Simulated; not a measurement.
## GeH4: molecular dynamics (part 1 of 3)

GeH4, computed with RKS BHLYP/def2-SVPD.

It belongs to a series of runs on one base structure; here: dynamics from the highest image of the converged band. Figures and captions count atoms from 1; the log counts them from 0 in places.

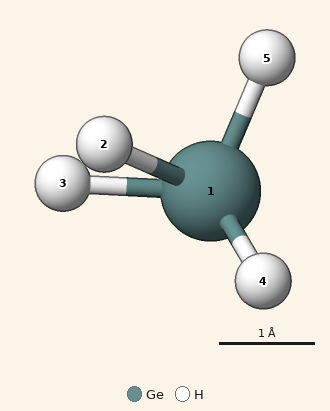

*The starting structure (ball-and-stick view, seen at a tilt; atoms are numbered from 1 in the order of the input). Sticks mark near contacts.*

Input
```yaml
crystal:
  periodic: [false, false, false]
  atoms:
    - { symbol: Ge, position_ang: [0.240253, -1.0e-06, -0.444738] }
    - { symbol: H, position_ang: [0.628098, 2.0e-06, 1.218128] }
    - { symbol: H, position_ang: [1.541012, -1.0e-06, 0.420777] }
    - { symbol: H, position_ang: [-0.566729, 1.264732, -0.145737] }
    - { symbol: H, position_ang: [-0.566734, -1.264732, -0.14573] }
basis:
  gaussian: { orbitals: def2-SVPD }
hamiltonian:
  xc: { name: BHLYP }
md:
  timestep: 0.5
  n_steps: 200
  ensemble: nve
  temperature: 100.0
  initial_velocities: maxwell_boltzmann
  seed: 10547
```

Launch command:
```bash
dft run input.yaml --threads 1 --pin off --max-ram 2048MiB --backend cpu --events-out ev --progress --plain --runs-dir out
```

What the program printed
```
Engine: dft, aarch64-unknown-linux-gnu
Functional definition: BHLYP
  parameter a = 0.5
  exchange = (1 - a)*b88_x + a*exact_x
  correlation = lyp_c
727 factors; integrals over basis functions are off by at most 2.9e-4 eV
mean field evaluation 1: about -56572.5322 eV, gradient 8.7e0 eV
mean field evaluation 2: about -56572.6507 eV, gradient 5.0e0 eV
mean field evaluation 4: about -56572.6753 eV, gradient 2.1e-1 eV
mean field evaluation 8: about -56572.6804 eV, gradient 2.9e-3 eV
mean field -56572.68035501 eV, -2079.0076567067 hartree, gradient 2.0e-5 eV, S^2 0.000000; 0 other end points of the search recorded, 0 dependent functions left out
the calculation of the forces begins
reference -56572.68049505 eV, -2079.0076618528 hartree; 18, 18 occupied and 52, 52 virtual orbitals, 727 factors
md step     0: t =     0.00 fs  T =   100.0 K  F+E_penalty+E_count = -56572.68035501 eV  E_kin = 0.038778 eV  conserved = -56572.64157701 eV  (25 SCF iters)
these checks for a lower state are left out or cut short: starts, cluster_reference, orbital_swaps, neighbouring_geometries, increment
727 factors; integrals over basis functions are off by at most 2.9e-4 eV
mean field evaluation 16: about -56572.6743 eV, gradient 8.3e-1 eV
mean field -56572.67955620 eV, -2079.0076273509 hartree, gradient 4.2e-6 eV, S^2 0.000000; 0 other end points of the search recorded, 0 dependent functions left out
the calculation of the forces begins
reference -56572.67969627 eV, -2079.0076324983 hartree; 18, 18 occupied and 52, 52 virtual orbitals, 727 factors
md step     1: t =     0.50 fs  T =    98.0 K  F+E_penalty+E_count = -56572.67955620 eV  E_kin = 0.037987 eV  conserved = -56572.64156885 eV  (29 SCF iters)
[... from here on the SCF iterations and repeated set-up lines of each step are left out, up to the last step ...]
md step     2: t =     1.00 fs  T =    92.1 K  F+E_penalty+E_count = -56572.67724466 eV  E_kin = 0.035696 eV  conserved = -56572.64154828 eV  (29 SCF iters)
md step     3: t =     1.50 fs  T =    83.1 K  F+E_penalty+E_count = -56572.67374143 eV  E_kin = 0.032223 eV  conserved = -56572.64151868 eV  (29 SCF iters)
md step     4: t =     2.00 fs  T =    72.3 K  F+E_penalty+E_count = -56572.66951262 eV  E_kin = 0.028028 eV  conserved = -56572.64148420 eV  (29 SCF iters)
md step     5: t =     2.50 fs  T =    61.0 K  F+E_penalty+E_count = -56572.66510230 eV  E_kin = 0.023653 eV  conserved = -56572.64144953 eV  (29 SCF iters)
md step     6: t =     3.00 fs  T =    50.6 K  F+E_penalty+E_count = -56572.66105958 eV  E_kin = 0.019641 eV  conserved = -56572.64141904 eV  (29 SCF iters)
md step     7: t =     3.50 fs  T =    42.5 K  F+E_penalty+E_count = -56572.65787013 eV  E_kin = 0.016474 eV  conserved = -56572.64139591 eV  (23 SCF iters)
md step     8: t =     4.00 fs  T =    37.4 K  F+E_penalty+E_count = -56572.65590112 eV  E_kin = 0.014519 eV  conserved = -56572.64138262 eV  (23 SCF iters)
md step     9: t =     4.50 fs  T =    36.1 K  F+E_penalty+E_count = -56572.65536327 eV  E_kin = 0.013983 eV  conserved = -56572.64138013 eV  (23 SCF iters)
md step    10: t =     5.00 fs  T =    38.4 K  F+E_penalty+E_count = -56572.65629586 eV  E_kin = 0.014908 eV  conserved = -56572.64138769 eV  (23 SCF iters)
md step    11: t =     5.50 fs  T =    44.3 K  F+E_penalty+E_count = -56572.65857721 eV  E_kin = 0.017174 eV  conserved = -56572.64140349 eV  (23 SCF iters)
md step    12: t =     6.00 fs  T =    53.0 K  F+E_penalty+E_count = -56572.66195814 eV  E_kin = 0.020534 eV  conserved = -56572.64142391 eV  (23 SCF iters)
md step    13: t =     6.50 fs  T =    63.6 K  F+E_penalty+E_count = -56572.66611868 eV  E_kin = 0.024674 eV  conserved = -56572.64144432 eV  (29 SCF iters)
md step    14: t =     7.00 fs  T =    75.5 K  F+E_penalty+E_count = -56572.67074100 eV  E_kin = 0.029281 eV  conserved = -56572.64145967 eV  (29 SCF iters)
md step    15: t =     7.50 fs  T =    88.0 K  F+E_penalty+E_count = -56572.67559028 eV  E_kin = 0.034125 eV  conserved = -56572.64146485 eV  (29 SCF iters)
md step    16: t =     8.00 fs  T =   100.9 K  F+E_penalty+E_count = -56572.68059422 eV  E_kin = 0.039138 eV  conserved = -56572.64145599 eV  (29 SCF iters)
md step    17: t =     8.50 fs  T =   114.7 K  F+E_penalty+E_count = -56572.68590689 eV  E_kin = 0.044476 eV  conserved = -56572.64143056 eV  (29 SCF iters)
md step    18: t =     9.00 fs  T =   130.4 K  F+E_penalty+E_count = -56572.69194766 eV  E_kin = 0.050559 eV  conserved = -56572.64138827 eV  (24 SCF iters)
md step    19: t =     9.50 fs  T =   149.8 K  F+E_penalty+E_count = -56572.69940481 eV  E_kin = 0.058073 eV  conserved = -56572.64133133 eV  (29 SCF iters)
md step    20: t =    10.00 fs  T =   175.2 K  F+E_penalty+E_count = -56572.70920114 eV  E_kin = 0.067937 eV  conserved = -56572.64126417 eV  (29 SCF iters)
md step    21: t =    10.50 fs  T =   209.5 K  F+E_penalty+E_count = -56572.72242585 eV  E_kin = 0.081233 eV  conserved = -56572.64119274 eV  (28 SCF iters)
md step    22: t =    11.00 fs  T =   255.6 K  F+E_penalty+E_count = -56572.74024502 eV  E_kin = 0.099122 eV  conserved = -56572.64112321 eV  (28 SCF iters)
md step    23: t =    11.50 fs  T =   316.5 K  F+E_penalty+E_count = -56572.76380889 eV  E_kin = 0.122748 eV  conserved = -56572.64106089 eV  (28 SCF iters)
md step    24: t =    12.00 fs  T =   395.0 K  F+E_penalty+E_count = -56572.79417452 eV  E_kin = 0.153165 eV  conserved = -56572.64100924 eV  (28 SCF iters)
md step    25: t =    12.50 fs  T =   493.3 K  F+E_penalty+E_count = -56572.83225761 eV  E_kin = 0.191288 eV  conserved = -56572.64096969 eV  (28 SCF iters)
md step    26: t =    13.00 fs  T =   613.4 K  F+E_penalty+E_count = -56572.87881735 eV  E_kin = 0.237875 eV  conserved = -56572.64094208 eV  (26 SCF iters)
md step    27: t =    13.50 fs  T =   757.0 K  F+E_penalty+E_count = -56572.93446669 eV  E_kin = 0.293541 eV  conserved = -56572.64092570 eV  (25 SCF iters)
md step    28: t =    14.00 fs  T =   925.2 K  F+E_penalty+E_count = -56572.99969153 eV  E_kin = 0.358771 eV  conserved = -56572.64092072 eV  (25 SCF iters)
md step    29: t =    14.50 fs  T =  1119.0 K  F+E_penalty+E_count = -56573.07485879 eV  E_kin = 0.433930 eV  conserved = -56572.64092851 eV  (25 SCF iters)
md step    30: t =    15.00 fs  T =  1339.0 K  F+E_penalty+E_count = -56573.16019964 eV  E_kin = 0.519247 eV  conserved = -56572.64095303 eV  (25 SCF iters)
md step    31: t =    15.50 fs  T =  1585.3 K  F+E_penalty+E_count = -56573.25575767 eV  E_kin = 0.614758 eV  conserved = -56572.64099992 eV  (25 SCF iters)
md step    32: t =    16.00 fs  T =  1857.3 K  F+E_penalty+E_count = -56573.36130814 eV  E_kin = 0.720233 eV  conserved = -56572.64107558 eV  (24 SCF iters)
md step    33: t =    16.50 fs  T =  2153.5 K  F+E_penalty+E_count = -56573.47626083 eV  E_kin = 0.835075 eV  conserved = -56572.64118581 eV  (24 SCF iters)
md step    34: t =    17.00 fs  T =  2471.1 K  F+E_penalty+E_count = -56573.59956804 eV  E_kin = 0.958234 eV  conserved = -56572.64133440 eV  (24 SCF iters)
md step    35: t =    17.50 fs  T =  2806.1 K  F+E_penalty+E_count = -56573.72965959 eV  E_kin = 1.088138 eV  conserved = -56572.64152200 eV  (24 SCF iters)
md step    36: t =    18.00 fs  T =  3153.0 K  F+E_penalty+E_count = -56573.86442255 eV  E_kin = 1.222678 eV  conserved = -56572.64174498 eV  (24 SCF iters)
md step    37: t =    18.50 fs  T =  3505.2 K  F+E_penalty+E_count = -56574.00124143 eV  E_kin = 1.359246 eV  conserved = -56572.64199544 eV  (22 SCF iters)
md step    38: t =    19.00 fs  T =  3854.9 K  F+E_penalty+E_count = -56574.13710688 eV  E_kin = 1.494847 eV  conserved = -56572.64226004 eV  (24 SCF iters)
md step    39: t =    19.50 fs  T =  4193.8 K  F+E_penalty+E_count = -56574.26879124 eV  E_kin = 1.626269 eV  conserved = -56572.64252271 eV  (24 SCF iters)
md step    40: t =    20.00 fs  T =  4513.6 K  F+E_penalty+E_count = -56574.39306584 eV  E_kin = 1.750298 eV  conserved = -56572.64276820 eV  (24 SCF iters)
md step    41: t =    20.50 fs  T =  4806.7 K  F+E_penalty+E_count = -56574.50692527 eV  E_kin = 1.863943 eV  conserved = -56572.64298206 eV  (24 SCF iters)
md step    42: t =    21.00 fs  T =  5066.4 K  F+E_penalty+E_count = -56574.60778864 eV  E_kin = 1.964633 eV  conserved = -56572.64315518 eV  (23 SCF iters)
md step    43: t =    21.50 fs  T =  5287.4 K  F+E_penalty+E_count = -56574.69364071 eV  E_kin = 2.050360 eV  conserved = -56572.64328108 eV  (23 SCF iters)
md step    44: t =    22.00 fs  T =  5466.3 K  F+E_penalty+E_count = -56574.76310402 eV  E_kin = 2.119741 eV  conserved = -56572.64336284 eV  (23 SCF iters)
md step    45: t =    22.50 fs  T =  5601.1 K  F+E_penalty+E_count = -56574.81540555 eV  E_kin = 2.171997 eV  conserved = -56572.64340856 eV  (23 SCF iters)
md step    46: t =    23.00 fs  T =  5690.9 K  F+E_penalty+E_count = -56574.85025775 eV  E_kin = 2.206826 eV  conserved = -56572.64343187 eV  (23 SCF iters)
md step    47: t =    23.50 fs  T =  5735.8 K  F+E_penalty+E_count = -56574.86766348 eV  E_kin = 2.224216 eV  conserved = -56572.64344712 eV  (23 SCF iters)
md step    48: t =    24.00 fs  T =  5735.8 K  F+E_penalty+E_count = -56574.86770377 eV  E_kin = 2.224237 eV  conserved = -56572.64346687 eV  (23 SCF iters)
md step    49: t =    24.50 fs  T =  5691.0 K  F+E_penalty+E_count = -56574.85036155 eV  E_kin = 2.206866 eV  conserved = -56572.64349566 eV  (23 SCF iters)
md step    50: t =    25.00 fs  T =  5600.9 K  F+E_penalty+E_count = -56574.81544476 eV  E_kin = 2.171913 eV  conserved = -56572.64353137 eV  (22 SCF iters)
md step    51: t =    25.50 fs  T =  5464.6 K  F+E_penalty+E_count = -56574.76262505 eV  E_kin = 2.119061 eV  conserved = -56572.64356401 eV  (22 SCF iters)
md step    52: t =    26.00 fs  T =  5281.4 K  F+E_penalty+E_count = -56574.69159262 eV  E_kin = 2.048015 eV  conserved = -56572.64357751 eV  (22 SCF iters)
md step    53: t =    26.50 fs  T =  5051.1 K  F+E_penalty+E_count = -56574.60228988 eV  E_kin = 1.958733 eV  conserved = -56572.64355714 eV  (23 SCF iters)
md step    54: t =    27.00 fs  T =  4775.0 K  F+E_penalty+E_count = -56574.49515096 eV  E_kin = 1.851662 eV  conserved = -56572.64348893 eV  (23 SCF iters)
md step    55: t =    27.50 fs  T =  4456.0 K  F+E_penalty+E_count = -56574.37130392 eV  E_kin = 1.727937 eV  conserved = -56572.64336682 eV  (23 SCF iters)
md step    56: t =    28.00 fs  T =  4098.9 K  F+E_penalty+E_count = -56574.23267892 eV  E_kin = 1.589488 eV  conserved = -56572.64319043 eV  (23 SCF iters)
md step    57: t =    28.50 fs  T =  3711.0 K  F+E_penalty+E_count = -56574.08202257 eV  E_kin = 1.439057 eV  conserved = -56572.64296508 eV  (21 SCF iters)
md step    58: t =    29.00 fs  T =  3301.2 K  F+E_penalty+E_count = -56573.92282399 eV  E_kin = 1.280123 eV  conserved = -56572.64270069 eV  (23 SCF iters)
md step    59: t =    29.50 fs  T =  2879.9 K  F+E_penalty+E_count = -56573.75917411 eV  E_kin = 1.116765 eV  conserved = -56572.64240957 eV  (23 SCF iters)
md step    60: t =    30.00 fs  T =  2458.8 K  F+E_penalty+E_count = -56573.59558704 eV  E_kin = 0.953483 eV  conserved = -56572.64210382 eV  (24 SCF iters)
md step    61: t =    30.50 fs  T =  2050.2 K  F+E_penalty+E_count = -56573.43681229 eV  E_kin = 0.795015 eV  conserved = -56572.64179700 eV  (23 SCF iters)
md step    62: t =    31.00 fs  T =  1666.3 K  F+E_penalty+E_count = -56573.28764774 eV  E_kin = 0.646149 eV  conserved = -56572.64149872 eV  (23 SCF iters)
md step    63: t =    31.50 fs  T =  1319.2 K  F+E_penalty+E_count = -56573.15278777 eV  E_kin = 0.511570 eV  conserved = -56572.64121740 eV  (23 SCF iters)
md step    64: t =    32.00 fs  T =  1020.5 K  F+E_penalty+E_count = -56573.03669698 eV  E_kin = 0.395738 eV  conserved = -56572.64095914 eV  (25 SCF iters)
md step    65: t =    32.50 fs  T =   780.8 K  F+E_penalty+E_count = -56572.94351288 eV  E_kin = 0.302786 eV  conserved = -56572.64072730 eV  (24 SCF iters)
md step    66: t =    33.00 fs  T =   609.7 K  F+E_penalty+E_count = -56572.87696623 eV  E_kin = 0.236437 eV  conserved = -56572.64052923 eV  (24 SCF iters)
md step    67: t =    33.50 fs  T =   515.5 K  F+E_penalty+E_count = -56572.84026454 eV  E_kin = 0.199890 eV  conserved = -56572.64037441 eV  (24 SCF iters)
md step    68: t =    34.00 fs  T =   504.5 K  F+E_penalty+E_count = -56572.83591189 eV  E_kin = 0.195632 eV  conserved = -56572.64028010 eV  (24 SCF iters)
md step    69: t =    34.50 fs  T =   580.6 K  F+E_penalty+E_count = -56572.86542768 eV  E_kin = 0.225159 eV  conserved = -56572.64026880 eV  (23 SCF iters)
md step    70: t =    35.00 fs  T =   744.3 K  F+E_penalty+E_count = -56572.92899796 eV  E_kin = 0.288635 eV  conserved = -56572.64036296 eV  (24 SCF iters)
md step    71: t =    35.50 fs  T =   991.7 K  F+E_penalty+E_count = -56573.02514957 eV  E_kin = 0.384575 eV  conserved = -56572.64057504 eV  (24 SCF iters)
md step    72: t =    36.00 fs  T =  1314.4 K  F+E_penalty+E_count = -56573.15058535 eV  E_kin = 0.509685 eV  conserved = -56572.64090016 eV  (24 SCF iters)
md step    73: t =    36.50 fs  T =  1699.4 K  F+E_penalty+E_count = -56573.30028835 eV  E_kin = 0.658975 eV  conserved = -56572.64131347 eV  (23 SCF iters)
md step    74: t =    37.00 fs  T =  2130.4 K  F+E_penalty+E_count = -56573.46791675 eV  E_kin = 0.826140 eV  conserved = -56572.64177680 eV  (24 SCF iters)
md step    75: t =    37.50 fs  T =  2589.4 K  F+E_penalty+E_count = -56573.64638424 eV  E_kin = 1.004133 eV  conserved = -56572.64225109 eV  (21 SCF iters)
md step    76: t =    38.00 fs  T =  3057.8 K  F+E_penalty+E_count = -56573.82845706 eV  E_kin = 1.185753 eV  conserved = -56572.64270396 eV  (23 SCF iters)
md step    77: t =    38.50 fs  T =  3517.8 K  F+E_penalty+E_count = -56574.00724092 eV  E_kin = 1.364125 eV  conserved = -56572.64311582 eV  (23 SCF iters)
md step    78: t =    39.00 fs  T =  3953.3 K  F+E_penalty+E_count = -56574.17649290 eV  E_kin = 1.533019 eV  conserved = -56572.64347420 eV  (23 SCF iters)
md step    79: t =    39.50 fs  T =  4350.5 K  F+E_penalty+E_count = -56574.33080831 eV  E_kin = 1.687038 eV  conserved = -56572.64377040 eV  (23 SCF iters)
md step    80: t =    40.00 fs  T =  4697.9 K  F+E_penalty+E_count = -56574.46574912 eV  E_kin = 1.821751 eV  conserved = -56572.64399839 eV  (23 SCF iters)
md step    81: t =    40.50 fs  T =  4986.9 K  F+E_penalty+E_count = -56574.57795626 eV  E_kin = 1.933807 eV  conserved = -56572.64414969 eV  (23 SCF iters)
md step    82: t =    41.00 fs  T =  5211.8 K  F+E_penalty+E_count = -56574.66525957 eV  E_kin = 2.021038 eV  conserved = -56572.64422133 eV  (22 SCF iters)
md step    83: t =    41.50 fs  T =  5370.4 K  F+E_penalty+E_count = -56574.72673234 eV  E_kin = 2.082518 eV  conserved = -56572.64421388 eV  (22 SCF iters)
md step    84: t =    42.00 fs  T =  5463.3 K  F+E_penalty+E_count = -56574.76267627 eV  E_kin = 2.118542 eV  conserved = -56572.64413474 eV  (22 SCF iters)
md step    85: t =    42.50 fs  T =  5494.1 K  F+E_penalty+E_count = -56574.77451436 eV  E_kin = 2.130520 eV  conserved = -56572.64399453 eV  (22 SCF iters)
md step    86: t =    43.00 fs  T =  5469.1 K  F+E_penalty+E_count = -56574.76461636 eV  E_kin = 2.120809 eV  conserved = -56572.64380786 eV  (23 SCF iters)
md step    87: t =    43.50 fs  T =  5396.0 K  F+E_penalty+E_count = -56574.73606433 eV  E_kin = 2.092473 eV  conserved = -56572.64359113 eV  (23 SCF iters)
md step    88: t =    44.00 fs  T =  5284.0 K  F+E_penalty+E_count = -56574.69237884 eV  E_kin = 2.049017 eV  conserved = -56572.64336222 eV  (23 SCF iters)
md step    89: t =    44.50 fs  T =  5142.3 K  F+E_penalty+E_count = -56574.63722820 eV  E_kin = 1.994090 eV  conserved = -56572.64313843 eV  (23 SCF iters)
md step    90: t =    45.00 fs  T =  4980.2 K  F+E_penalty+E_count = -56574.57415090 eV  E_kin = 1.931217 eV  conserved = -56572.64293355 eV  (22 SCF iters)
md step    91: t =    45.50 fs  T =  4805.7 K  F+E_penalty+E_count = -56574.50632321 eV  E_kin = 1.863562 eV  conserved = -56572.64276107 eV  (22 SCF iters)
md step    92: t =    46.00 fs  T =  4625.6 K  F+E_penalty+E_count = -56574.43635875 eV  E_kin = 1.793732 eV  conserved = -56572.64262681 eV  (23 SCF iters)
```

Time and hardware: the BHLYP/def2-SVPD dynamics run behind this (5 atoms in its input) took 5.7 min (wall time) on one thread of Arm Neoverse V1, with a peak memory of 0.12 GiB. The host was shared with other jobs. The program was a development build.
